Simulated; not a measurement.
# 1T-MgF2 bilayer (AB) in a perpendicular field

Wanted: the out-of-plane response of the 1T-MgF2 bilayer (AB). A positive field points along +c.

Calculated with an electronic-structure code; plane-wave DFT, PBE-D4, built-in PAW.

### 1. The structure

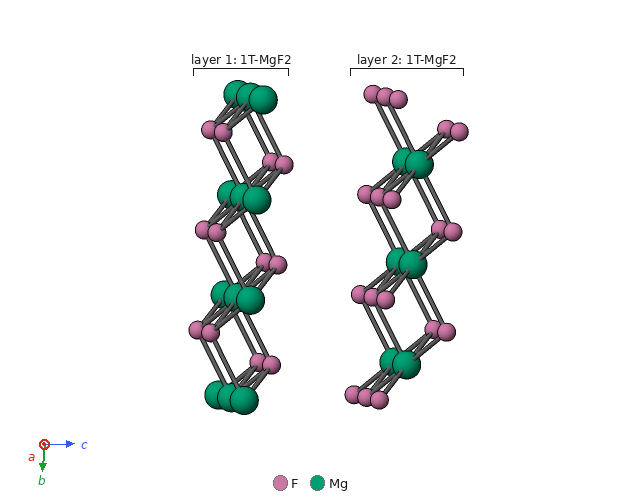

The cell as given, from the side, with the c axis across the page (fluorine pink, magnesium teal). 2×3×1 cells are drawn. Bonds to atoms that aren't drawn are left out. Some periodic images of atoms are drawn too.

The cell holds 6 atoms: 4 F and 2 Mg. Its edges and angles: a = 3.100 Å, b = 3.100 Å, c = 24.278 Å, α = 90.0°, β = 90.0°, γ = 120.0°. Regions: layer 1: 1T-MgF2, 3 atoms (2 F and 1 Mg); layer 2: 1T-MgF2, 3 atoms (2 F and 1 Mg). Vacuum lies along c.

Structure file:

```cif
data_structure
_symmetry_space_group_name_H-M 'P 1'
_symmetry_Int_Tables_number 1
_cell_length_a 3.1000
_cell_length_b 3.1000
_cell_length_c 24.2777
_cell_angle_alpha 90.000
_cell_angle_beta 90.000
_cell_angle_gamma 120.000
_cell_volume 202.05
loop_
_atom_site_label
_atom_site_type_symbol
_atom_site_fract_x
_atom_site_fract_y
_atom_site_fract_z
_atom_site_occupancy
F1 F 0.66667 0.33333 0.37071 1
Mg2 Mg 0.00000 0.00000 0.40755 1
F3 F 0.33333 0.66667 0.44439 1
F4 F 0.00000 0.00000 0.55561 1
Mg5 Mg 0.33333 0.66667 0.59245 1
F6 F 0.66667 0.33333 0.62929 1
```

### 2. Relaxation

The starting cell is a guess, so the in-plane lattice and the atoms are relaxed first, with the slab cut off from its images along the normal. The program lengthens the vector along the normal by itself, so c and the volume that it reports differ from the typed ones.

The input, input.yaml:

```yaml
crystal:
  lattice:
    - [3.1, 0.0, 0.0]
    - [-1.55, 2.6846787517, 0.0]
    - [0.0, 0.0, 24.277708764]
  atoms:
    - { symbol: F, position: [0.6666666667, 0.3333333333, 0.370710436] }
    - { symbol: Mg, position: [0.0, 0.0, 0.4075519353] }
    - { symbol: F, position: [0.3333333333, 0.6666666667, 0.4443934346] }
    - { symbol: F, position: [0.0, 0.0, 0.5556065654] }
    - { symbol: Mg, position: [0.3333333333, 0.6666666667, 0.5924480647] }
    - { symbol: F, position: [0.6666666667, 0.3333333333, 0.629289564] }
  periodic: [true, true, false]
kpoints:
  mp_grid: { grid: [12, 12, 1] }
hamiltonian:
  xc: pbe
  dispersion: d4
scf:
  occupations: { method: fermi_dirac, width: 0.05 }
  convergence: { dr2_threshold: 1.0e-09 }
relax:
  f_tol: 0.004
  max_steps: 90
  cell: {}
output:
  write_potential: true
  write_density: true
  volumetric_format: npy
```

Command:

```
$ dft run input.yaml --threads 2 --pin off --max-ram 3072MiB --backend cpu --events-out ev --progress --plain --runs-dir out
```

Numbers of over 12 decimals in the logs are rounded to 6 here.

The program printed:

```text
Warning: crystal.periodic: the lattice vector that does not repeat stood 0.000° off the slab's normal, 24.278 Å along it as the deck builds it. The run solves the slab on a vector along the normal, 36.355 Å long, with every atom where it was (on the deck's vector they left 18.00 Å outside them, and the widest stretch free of ions among them is 2.70 Å). A fractional position that the run reports is one of the run's ce [...]
Warning: relax.cell: scf.convergence.dr2_threshold = 1e-9 eV is looser than the 2.26446025551e-10 eV advised for a relaxation that steers and ends on the stress (1e-10 eV for each atom of the cell: 6, times the square of relax.cell.stress_2d_tol = 0.05 N/m over 16.3 Å (the atoms' height at the walk's start and 5 Å past either face), 3.072e-2 GPa, over a crystal's default 0.05). What an SCF threshold leaves in a stress goes as its square root, and in the free energy as the threshold itself, and one threshold admits the most on a small cell: [figures from the program's tests cut] Set scf.convergence.dr2_threshold to 2.26446025551e-10 eV or tighter. [rest of the remark cut]
crystal.periodic: the lattice vector that does not repeat stood 0.000° off the slab's normal, 24.278 Å along it as the deck builds it. The run solves the slab on a vector along the normal, 36.355 Å long, with every atom where it was (on the deck's vector they left 18.00 Å outside them, and the widest stretch free of ions among them is 2.70 Å). A fractional position that the run reports is one of the run's cell, which [...]
Engine: dft, aarch64-unknown-linux-gnu
Pseudopotentials: kind: paw
Pseudopotential: F, paw, valence charge 7, recommended cutoff 420 eV (normal), F.paw
Pseudopotential: Mg, paw, valence charge 10, recommended cutoff 420 eV (normal), Mg.paw
Functional definition: PBE
  parameter kappa = 0.804
  parameter beta = 0.066725
  exchange = pbe_x(kappa = kappa, mu = beta*pi^2/3)
  correlation = pbe_c(beta = beta)
Crystal: 6 atoms, lattice volume = 302.568 Å³
Basis set: ecut = 420 eV, 5917 PW (Γ), exchange–correlation on 48×48×500 points (8 copies of the dense FFT grid, shifted against one another)
Bands: 30, of which v1, the nominal top of the filled ones, is band 24 counted from 1 (23 counted from 0)
Symmetry: 12 space group operations
Space group: P-3m1 (ITA 164), of the structure as read, at distance tolerance 6.7e-5 Å
k-points: 19 of 144
Non-local potential: F, projectors of the file, l = 0: 2, l = 1: 2, l = 2: 1
Non-local potential: Mg, projectors of the file, l = 0: 3, l = 1: 2, l = 2: 1
PAW form: soft (Blöchl's): semilocal exchange-correlation on the pseudo side does not see the compensation charge
PAW one-centre angular grid: F, 110 points (default); XC on 64 Gauss nodes
PAW one-centre angular grid: Mg, 110 points (default); XC on 64 Gauss nodes
Initial density: superposition of atomic densities (neutral atoms: chi_scale 0, normalization atom), corrected by the library's trained network
Initial wavefunctions: pseudopotential atomic-orbital guess
Functional: x = pbe(κ = 0.804, μ = 0.219515), c = pbe(β = 0.066725)
SCF iter   1: F=—  HF=-7090.835871 eV  |F-HF|=—  |Δ(HF+E_count)|=         —  Δρ=6.72e-4  dr2=1.09e-3  ethr=1.77e-3  ⟨swp⟩=11.2  Hψ=3484  notcnv=0
preconditioner: auto → Resta (q_TF=auto, 2.007 Å⁻¹)  ε∞=1.5  [insulator: Δε(μ)=7.237 eV  Ē_g=17.584 eV  σ=0.050 eV  W_gap=1.00  n_scr=22 (ndim 8)  ℏωp=12.1 eV  f_vac=0.756  D(μ)=0.00/eV (n_scr^D=0)  ε∞_Penn≈1.5  vacuum switching on, ρ_ref=2.2e-2 e/Å³]
SCF iter   2: F=—  HF=-7090.836423 eV  |F-HF|=—  |Δ(HF+E_count)|=   5.52e-4  Δρ=3.22e-4  dr2=2.00e-4  ethr=2.28e-6  ⟨swp⟩=4.1  Hψ=1698  notcnv=0  defer=21
SCF iter   3: F=—  HF=-7090.836576 eV  |F-HF|=—  |Δ(HF+E_count)|=   1.53e-4  Δρ=1.76e-4  dr2=5.91e-5  ethr=4.17e-7  ⟨swp⟩=2.5  Hψ=949  notcnv=0  defer=21
SCF iter   4: F=—  HF=-7090.836631 eV  |F-HF|=—  |Δ(HF+E_count)|=   5.54e-5  Δρ=2.79e-5  dr2=1.74e-6  ethr=1.23e-7  ⟨swp⟩=2.6  Hψ=930  notcnv=0  defer=21
SCF iter   5: F=—  HF=-7090.836606 eV  |F-HF|=—  |Δ(HF+E_count)|=   2.49e-5  Δρ=1.12e-5  dr2=2.05e-7  ethr=3.62e-9  ⟨swp⟩=3.1  Hψ=1211  notcnv=0  defer=23
SCF iter   6: F=—  HF=-7090.836606 eV  |F-HF|=—  |Δ(HF+E_count)|=   7.20e-8  Δρ=3.40e-6  dr2=2.43e-8  ethr=4.28e-10  ⟨swp⟩=2.7  Hψ=1020  notcnv=0  defer=23
SCF iter   7: F=—  HF=-7090.836606 eV  |F-HF|=—  |Δ(HF+E_count)|=   1.04e-7  Δρ=1.03e-6  dr2=1.95e-9  ethr=5.05e-11  ⟨swp⟩=2.9  Hψ=1052  notcnv=0  defer=23
SCF iter   8: F=-7090.836606 eV  HF=-7090.836606 eV  |F-HF|=1.13e-9  |Δ(HF+E_count)|=   5.09e-8  Δρ=1.40e-7  dr2=4.25e-11  ethr=2.08e-12  ⟨swp⟩=10.3  Hψ=3865  notcnv=0
SCF 1 converged in 8 iterations: F = -7090.836606 eV  dr2 = 4.25e-11
  greatest PAW one-centre occupation: 1.000 electrons in one spin orbital (limit 2), on the Mg atom at site 4 (counted from 0), in its partial waves of l = 0
relax step   1: F+E_penalty+E_count = -7090.83660634 eV  Δ(F+E_penalty+E_count) = +0.000e0 eV  max|allowed force component| = 5.173e-1 eV/Å  Δτ_max = 0.0000 Å  P = +2.573 N/m  Ω = 302.568 Å³  fix = [c, alpha, beta]  reactions: c +0.000 N/m  (8 SCF iters, accepted)
Crystal: 6 atoms, lattice volume = 300.354 Å³
Basis set: ecut = 420 eV, 5845 PW (Γ), exchange–correlation on 48×48×500 points (8 copies of the dense FFT grid, shifted against one another)
Initial density: handed on by an earlier stage of this run
Initial wavefunctions: those handed on with the density
iter 1 solved again at ethr=3.03e-4 eV; its pass at ethr=3.10e-3 eV (dr2=1.45e-1 eV) is discarded
SCF iter   1: F=—  HF=-7090.905285 eV  |F-HF|=—  |Δ(HF+E_count)|=         —  Δρ=8.08e-3  dr2=1.46e-1  ethr=3.03e-4  ⟨swp⟩=2.6  Hψ=3753  notcnv=0
preconditioner: auto → Resta (q_TF=auto, 2.010 Å⁻¹)  ε∞=1.5  [insulator: Δε(μ)=7.263 eV  Ē_g=17.779 eV  σ=0.050 eV  W_gap=1.00  n_scr=22 (ndim 8)  ℏωp=12.1 eV  f_vac=0.766  D(μ)=0.00/eV (n_scr^D=0)  ε∞_Penn≈1.5  vacuum switching on, ρ_ref=2.3e-2 e/Å³]
SCF iter   2: F=—  HF=-7090.877805 eV  |F-HF|=—  |Δ(HF+E_count)|=   2.75e-2  Δρ=3.73e-3  dr2=2.33e-2  ethr=3.03e-4  ⟨swp⟩=3.7  Hψ=1058  notcnv=0
SCF iter   3: F=—  HF=-7090.879098 eV  |F-HF|=—  |Δ(HF+E_count)|=   1.29e-3  Δρ=1.01e-3  dr2=1.58e-3  ethr=4.85e-5  ⟨swp⟩=3.7  Hψ=1162  notcnv=0  defer=2
SCF iter   4: F=—  HF=-7090.879348 eV  |F-HF|=—  |Δ(HF+E_count)|=   2.50e-4  Δρ=5.03e-4  dr2=3.70e-4  ethr=3.30e-6  ⟨swp⟩=3.0  Hψ=1091  notcnv=0  defer=3
SCF iter   5: F=—  HF=-7090.879276 eV  |F-HF|=—  |Δ(HF+E_count)|=   7.12e-5  Δρ=5.18e-5  dr2=4.67e-6  ethr=7.72e-7  ⟨swp⟩=2.5  Hψ=925  notcnv=0  defer=3
[...]
relax step   4: F+E_penalty+E_count = -7090.88719068 eV  Δ(F+E_penalty+E_count) = +1.297e-4 eV  max|allowed force component| = 7.264e-3 eV/Å  Δτ_max = 0.0096 Å  P = +0.087 N/m  Ω = 303.648 Å³  energy of the carried Pulay correction = -1.015e-3 eV  fix = [c, alpha, beta]  reactions: c +0.000 N/m  (7 SCF iters, accepted)
[...]
relax step   5: F+E_penalty+E_count = -7090.88690178 eV  Δ(F+E_penalty+E_count) = +2.889e-4 eV  max|allowed force component| = 1.530e-3 eV/Å  Δτ_max = 0.0048 Å  P = +0.019 N/m  Ω = 304.016 Å³  energy of the carried Pulay correction = -1.359e-3 eV  fix = [c, alpha, beta]  reactions: c +0.000 N/m  (6 SCF iters, accepted)
[...]
relax step   6: F+E_penalty+E_count = -7090.88830558 eV  Δ(F+E_penalty+E_count) = -1.404e-3 eV  max|allowed force component| = 1.489e-3 eV/Å  Δτ_max = 0.0000 Å  P = +0.064 N/m  Ω = 304.016 Å³  fix = [c, alpha, beta]  reactions: c +0.000 N/m  stress off target by 6.42e-2 N/m on what of the cell is left free  SCF on the basis re-selected at this cell (its energy is not comparable with the rows above)  (5 SCF iters)
[...]
relax step   7: F+E_penalty+E_count = -7090.88812353 eV  Δ(F+E_penalty+E_count) = +1.820e-4 eV  max|allowed force component| = 1.493e-4 eV/Å  Δτ_max = 0.0015 Å  P = +0.005 N/m  Ω = 304.223 Å³  energy of the carried Pulay correction = -1.949e-4 eV  fix = [c, alpha, beta]  reactions: c +0.000 N/m  (5 SCF iters, accepted)
iter 1 solved again at ethr=1.70e-7 eV; its pass at ethr=3.10e-3 eV (dr2=8.17e-5 eV) is discarded
SCF iter   1: F=—  HF=-7090.888148 eV  |F-HF|=—  |Δ(HF+E_count)|=         —  Δρ=8.41e-6  dr2=8.61e-9  ethr=1.70e-7  ⟨swp⟩=6.4  Hψ=6126  notcnv=0
eigensolver tolerance schedule: the retry pair's looser diagonalisation over-reported the residual by 9481.25 of it (diagonalisation noise at 1.09 of the residual, at the tolerance the schedule requests for it); recorded, not acted on — ethr = c·dr2/N_el stays at c = 1.0e-1
preconditioner: auto → Resta (q_TF=auto, 2.006 Å⁻¹)  ε∞=1.5  [insulator: Δε(μ)=7.155 eV  Ē_g=17.631 eV  σ=0.050 eV  W_gap=1.00  n_scr=22 (ndim 8)  ℏωp=12.0 eV  f_vac=0.759  D(μ)=0.00/eV (n_scr^D=0)  ε∞_Penn≈1.5  vacuum switching on, ρ_ref=2.3e-2 e/Å³]
SCF iter   2: F=—  HF=-7090.888238 eV  |F-HF|=—  |Δ(HF+E_count)|=   9.02e-5  Δρ=4.16e-6  dr2=2.13e-9  ethr=1.79e-11  ⟨swp⟩=4.4  Hψ=1748  notcnv=0
iter 3 met the thresholds in force, and the SCF goes on: an eigenvalue changes by 31.54 meV, over its tolerance of 1.11 meV (output.eigenvalues, Limitations)
SCF iter   3: F=-7090.888273 eV  HF=-7090.888266 eV  |F-HF|=6.73e-6  |Δ(HF+E_count)|=   2.83e-5  Δρ=1.35e-6  dr2=7.23e-10  ethr=2.08e-12  ⟨swp⟩=20.1  Hψ=5447  notcnv=0
iter 4 met the thresholds in force, and the SCF goes on: an eigenvalue changes by 3.29 meV, over its tolerance of 1.01 meV (output.eigenvalues, Limitations)
SCF iter   4: F=-7090.888273 eV  HF=-7090.888272 eV  |F-HF|=8.82e-7  |Δ(HF+E_count)|=   5.85e-6  Δρ=2.83e-7  dr2=1.81e-11  ethr=1.51e-12  ⟨swp⟩=12.3  Hψ=4234  notcnv=0
Mixer restart at iter 4: flushing history
SCF iter   5: F=-7090.888273 eV  HF=-7090.888273 eV  |F-HF|=3.19e-10  |Δ(HF+E_count)|=   8.82e-7  Δρ=1.36e-7  dr2=3.29e-11  ethr=1.00e-12  ⟨swp⟩=10.1  Hψ=3760  notcnv=0
SCF 8 converged in 5 iterations: F = -7090.888273 eV  dr2 = 3.29e-11
relax step   8: F+E_penalty+E_count = -7090.88827287 eV  Δ(F+E_penalty+E_count) = -1.493e-4 eV  max|allowed force component| = 1.609e-4 eV/Å  Δτ_max = 0.0000 Å  P = +0.008 N/m  Ω = 304.223 Å³  fix = [c, alpha, beta]  reactions: c +0.000 N/m  stress off target by 7.90e-3 N/m on what of the cell is left free  SCF on the basis re-selected at this cell (its energy is not comparable with the rows above)  (5 SCF iters)
basis re-selected at this cell: Δ(F+E_penalty+E_count) = -1.493e-4 eV, ΔP = +0.003 N/m vs the last step (what re-selecting the basis moved, of the pressure what is left beyond the Pulay correction that the steps carried, after the strain that the cell walked since its last selection, with what the two solves' SCF thresholds leave and, on support functions, any second-order correction that the steps lacked; it is no m [...]
WARN: The output density's exchange-correlation potential varies sharply where the density is thin. Do not read a vacuum level from v_tot or v_xc, or from such a field of the output density. On a cell that repeats whose density bears no net charge and no dipole along the vacuum's axis use v_es (v_loc + v_h of the components); under efield.dipole_correction with no amplitude use v_es + v_field, which holds any externa [...]
SCF converged after 5 iterations
an eigenvalue changed by more than its tolerance at an iteration that met the thresholds in force, so the SCF went on 2 times, its first undamped step at iteration 4: the last check found none over its tolerance
Free energy (F): -7090.888273 eV
Harris-Foulkes:  -7090.888273 eV  (|F-HF|=3.19e-10)
Internal energy: -7090.888273 eV  (E = F + TS)
E sigma→0 (E₀):  -7090.888273 eV
Fermi energy:    -5.974128 eV
--- Per-component energies (eV) ---
  E_band       = -1388.375495
  E_kinetic    = 985.408571
  E_local      = -165949.890064  (includes V_loc(G=0)·N_el)
  E_nonlocal   = 483.325812
  E_hartree    = 81950.740081
  E_xc         = -380.395571
  E_vxc        = -488.049602  (∫ρ·V_xc dr)
  E_paw        = -1387.511312  (= ΣΔE_a)
  E_vpaw       = -320.658931  (= ΣTr[D̂ρ^β])
  E_aug_tail   = 0.008367  (compensation charges beyond the density's cutoff)
  E_ewald      = 77207.826006
  E_disp       = -0.400163  (pairwise vdW)
  E_smearing   = -0.000000  (= −TS)
  E_closure    = 0.000000  (closes the sum)
  Σ components = -7090.888273   (vs F -7090.888273, Δ=0.00e0)
--- Forces (eV/Å), atoms counted from 1 ---
  atom   1  F     -0.00000000    -0.00000000     0.00014191
  atom   2  Mg    -0.00000000    -0.00000000     0.00012648
  atom   3  F     -0.00000000     0.00000000     0.00016086
  atom   4  F      0.00000000    -0.00000000    -0.00016086
  atom   5  Mg     0.00000000     0.00000000    -0.00012648
  atom   6  F      0.00000000     0.00000000    -0.00014191
  max |Σ_I F_I| component: 2.31e-18 eV/Å
--- 2D stress c σ (N/m, compression-positive) ---
        0.007896       0.000000       0.000000
        0.000000       0.007896      -0.000000
        0.000000      -0.000000       0.000000
  P = ½ c Tr σ = 0.0079 N/m
--- Band table (eV; the first three rows and the last of 19) ---
  k-point 0: bands = [... 20 lower, -10.1799, -10.1388, -10.1388, -9.7317, -2.4885, -1.7604 (-1.7604°), -0.5447 (-0.5453°), 0.0676 (-0.0089°?), ... 2 higher]
  k-point 1: bands = [... 20 lower, -10.1937, -10.1486, -10.0796, -9.6869, -2.2413, -1.5548 (-1.5548°), -0.4036 (-0.4042°), 0.2196 (0.1377°?), ... 2 higher]
  k-point 2: bands = [... 20 lower, -10.2321, -10.1773, -9.9104, -9.6428, -1.5717, -0.9862 (-0.9862°), 0.0122 (0.0117°), 0.6700 (0.5744°?), ... 2 higher]
  k-point 18: bands = [... 20 lower, -10.0473, -10.0147, -10.0147, -9.9645, 3.8302, 3.8302, 3.9155, 4.3413, ... 2 higher]
  ° read free of the cell's end (the report's vacuum.weakly_bound_levels)
  °? not known for the slab's own: over its row's bound_up_to_ev there, or no deeper under its free states than its continued_xc_part_ev in size
--- Relaxed structure (6 steps of the walk, 6 accepted, 2 SCFs on fresh bases) ---
  F+E_penalty+E_count = -7090.88827287 eV   max|allowed force component| = 1.609e-4 eV/Å   (the final SCF, on the basis selected at the relaxed cell)
  cell:  # Å, volume = 304.2229 Å³
    - [3.108466, 0.0, 0]
    - [-1.554233, 2.692010, 0]
    - [0, 0, 36.355418]
  atoms:
    - { symbol: F, position: [0.666667, 0.333333, 0.248601] }
    - { symbol: Mg, position: [2.0220709233952094e-18, 0, 0.274488] }
    - { symbol: F, position: [0.333333, 0.666667, 0.300168] }
    - { symbol: F, position: [-2.95794934358138e-18, 0, 0.367620] }
    - { symbol: Mg, position: [0.333333, 0.666667, 0.393300] }
    - { symbol: F, position: [0.666667, 0.333333, 0.419187] }
```

The job ended after 3.4 min (2 threads of Arm Neoverse N1, shared host; peak memory 0.56 GiB).

Relaxation path:

| step | energy less that of the first step (eV) | largest force component (eV/Å) | volume (Å³) |
| --- | --- | --- | --- |
| 1 | 0.0000 | 0.5173 | 302.57 |
| 2 | -0.0426 | 0.1977 | 300.35 |
| 3 | -0.0507 | 0.0478 | 302.53 |
| 4 | -0.0506 | 0.0073 | 303.65 |
| 5 | -0.0503 | 0.0015 | 304.02 |
| 6* | -0.0517 | 0.0015 | 304.02 |
| 7 | -0.0515 | 0.0001 | 304.22 |
| 8* | -0.0517 | 0.0002 | 304.22 |

Relaxation steps marked * repeat the geometry before them on a plane-wave basis chosen anew for their cell, so energy and pressure can jump there.

Forces are held to the 12 operations that the run works with; a distortion that breaks them can't arise in this run.

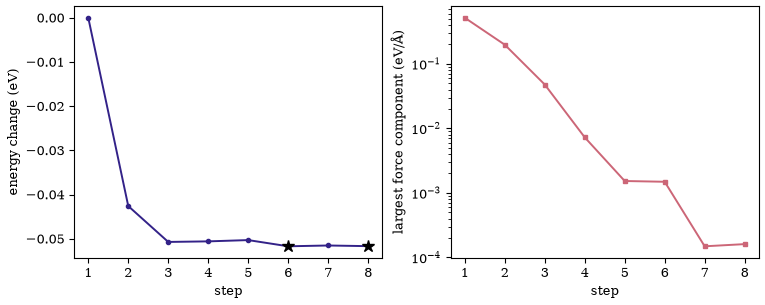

Energy and largest force along the relaxation. Stars mark steps on a basis chosen anew.

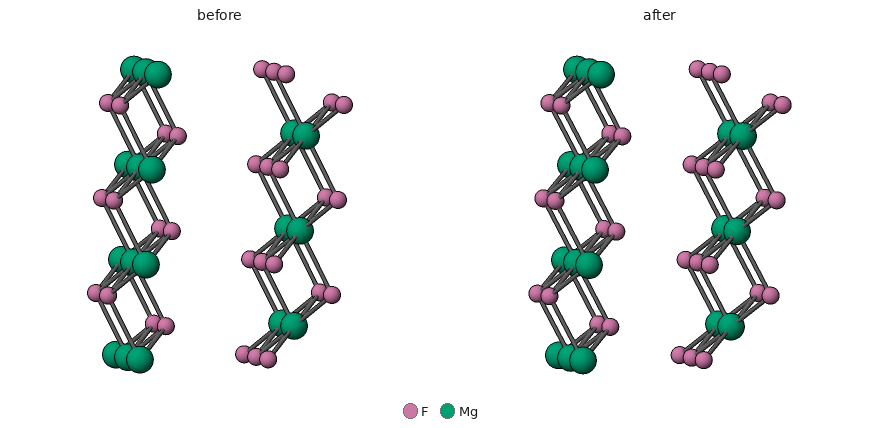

The structure before and after the relaxation, drawn at the same scale. Bonds to atoms that aren't drawn are left out.

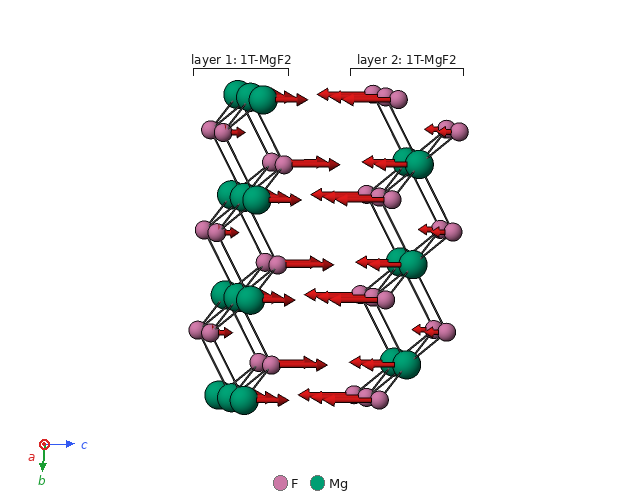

Displacements in the relaxation, exaggerated, measured against the changing cell; the longest in the cell stands for 0.12 Å. Bonds to atoms that aren't drawn are left out. 2×3×1 cells are drawn. Some periodic images of atoms are drawn too.

| cell as run | before | after | change |
| --- | --- | --- | --- |
| a (Å) | 3.100 | 3.108 | +0.3 % |
| b (Å) | 3.100 | 3.108 | +0.3 % |

The atoms that moved most (Å, along periodic axes as changes of fractional coordinates times the final cell, across vacuum about the mean position):

| atom | dx | dy | dz | length |
| --- | --- | --- | --- | --- |
| F3 | 0.000 | 0.000 | 0.124 | 0.124 |
| F4 | 0.000 | 0.000 | -0.124 | 0.124 |
| Mg5 | 0.000 | 0.000 | -0.085 | 0.085 |
| Mg2 | 0.000 | 0.000 | 0.085 | 0.085 |
| F1 | 0.000 | 0.000 | 0.038 | 0.038 |
| F6 | 0.000 | 0.000 | -0.038 | 0.038 |

The relaxed structure:

```cif
data_structure
_symmetry_space_group_name_H-M 'P 1'
_symmetry_Int_Tables_number 1
_cell_length_a 3.1085
_cell_length_b 3.1085
_cell_length_c 36.3554
_cell_angle_alpha 90.000
_cell_angle_beta 90.000
_cell_angle_gamma 120.000
_cell_volume 304.22
loop_
_atom_site_label
_atom_site_type_symbol
_atom_site_fract_x
_atom_site_fract_y
_atom_site_fract_z
_atom_site_occupancy
F1 F 0.66667 0.33333 0.24860 1
Mg2 Mg 0.00000 0.00000 0.27449 1
F3 F 0.33333 0.66667 0.30017 1
F4 F 0.00000 0.00000 0.36762 1
Mg5 Mg 0.33333 0.66667 0.39330 1
F6 F 0.66667 0.33333 0.41919 1
```

This step gave:

```
gap on the k-mesh : 7.154 eV
```

The lattice constant a goes from 3.100 to 3.108 Å.

(Continued in part 2 of 4.)

[Logs are printed without paths, hosts, clocks, repeated set-up lines and the standing remarks that a program may print on its own settings, such as how far it seeks lower states.]

[Hosts, paths, dates, database ids (printed as entryN), source tags and the programs' standing remarks are cut or masked in the printed files.]

[Maps of the electrostatic potential energy from the program leave out the sawtooth potential of an applied field or a dipole correction, so their vacuum need not be flat; planar profiles and work functions include it.]
